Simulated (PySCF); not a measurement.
## Electronic structure of C₅H₁₀OSSi in real space

```yaml
atoms:
  - { symbol: C, position_ang: [-2.1857, -0.2334, 0.7462] }
  - { symbol: C, position_ang: [-2.0032, 1.1389, 0.1762] }
  - { symbol: C, position_ang: [-0.8049, 0.3208, 0.5471] }
  - { symbol: C, position_ang: [0.0756, -0.2486, -0.5306] }
  - { symbol: C, position_ang: [0.9545, -1.3840, -0.0065] }
  - { symbol: O, position_ang: [2.0218, -0.8773, 0.7436] }
  - { symbol: Si, position_ang: [2.6829, 0.5351, 0.2809] }
  - { symbol: S, position_ang: [1.2044, 1.0482, -1.1830] }
  - { symbol: H, position_ang: [-2.5583, -0.3279, 1.7548] }
  - { symbol: H, position_ang: [-2.5180, -1.0198, 0.0850] }
  - { symbol: H, position_ang: [-2.2019, 1.2861, -0.8742] }
  - { symbol: H, position_ang: [-2.2510, 1.9918, 0.7885] }
  - { symbol: H, position_ang: [-0.2543, 0.6175, 1.4325] }
  - { symbol: H, position_ang: [-0.5231, -0.5888, -1.3766] }
  - { symbol: H, position_ang: [0.3704, -2.0416, 0.6449] }
  - { symbol: H, position_ang: [1.3495, -1.9707, -0.8437] }
  - { symbol: H, position_ang: [3.9532, 0.3520, -0.3971] }
  - { symbol: H, position_ang: [2.6794, 1.4079, 1.4405] }
```

Geometry: GFN2-xTB.

All numbers below come from PBE0/pcSseg-1, SCF density, gas phase, non-relativistic in PySCF.

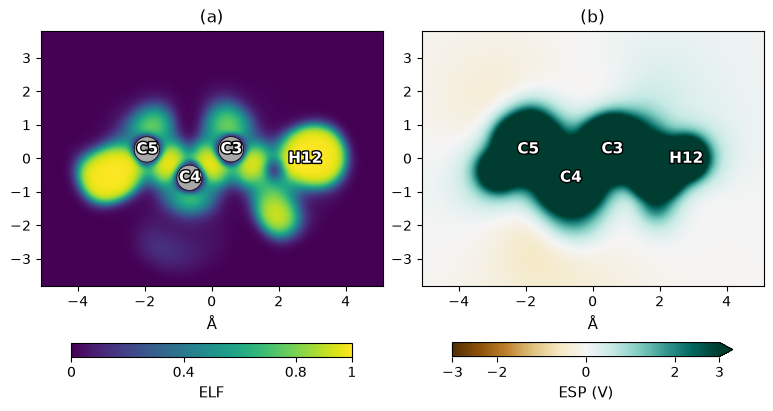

Figure 1. (a) electron localisation function; (b) molecular electrostatic potential on the plane of atoms C3, C4 and C5. Grey discs cover the atomic cores in the ELF map.

> Describe what can be read from this map.

The section cuts through C and H sites.
C–C (1.50 Å): the ELF peaks at about 0.95 between the atoms: localised, covalent bonding.
In this plane, outside the dense part of the molecule, the potential is most negative (−0.5 V) near S8, which lies off the plane.

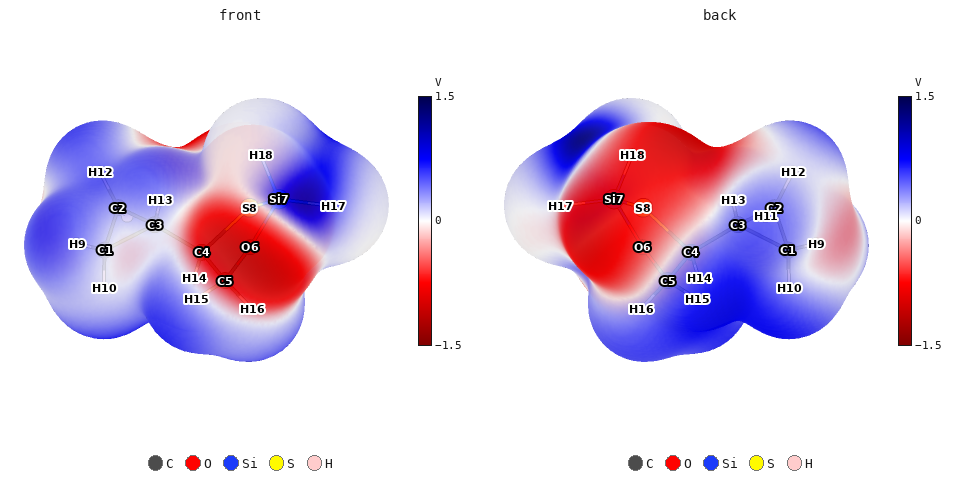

Figure 2. The electrostatic potential painted on the density surface at 0.001 e/bohr³, seen from the front and from behind; the colour scale runs from red (negative) to blue (positive).

> Where is the surface potential most negative and most positive?

The most negative region (about −1.1 V) lies over O6, the most positive (about +1.1 V) over Si7. O6 is a likely acceptor of a hydrogen bond.

The PBE0/pcSseg-1 NMR shielding run behind this (18 atoms in its input) took 80 s of wall time on one thread of Arm Neoverse N1, with a peak memory of 0.9 GiB. The host was shared with other jobs.
